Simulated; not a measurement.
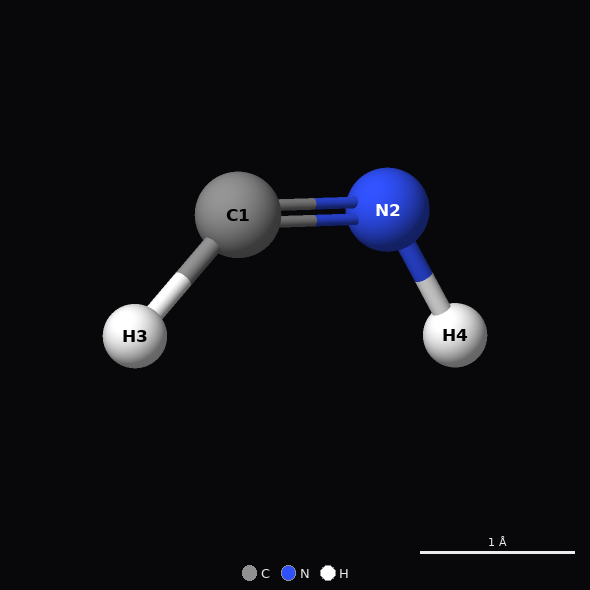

Simulated data, not a measurement (program: the program).

Numbered structure. The species is neutral and a spin doublet. Geometry: atoms displaced at random (about 0.02 Å) from a stationary point of PBE0-D4.

> How are the neighbours of atom 1 arranged?

C1 has 2 neighbours (N2 at 1.21, H3 at 1.12 Å); the arrangement is bent.

> Describe the coordination of atom 2.

N2 has 2 neighbours (C1 at 1.21, H4 at 0.99 Å); the arrangement is bent.

Timing: the PBE-D4/def2-TZVPP run behind this (4 atoms in its input) took 0.7 s (wall time) on 2 threads (processor not recorded). The program was a development build.
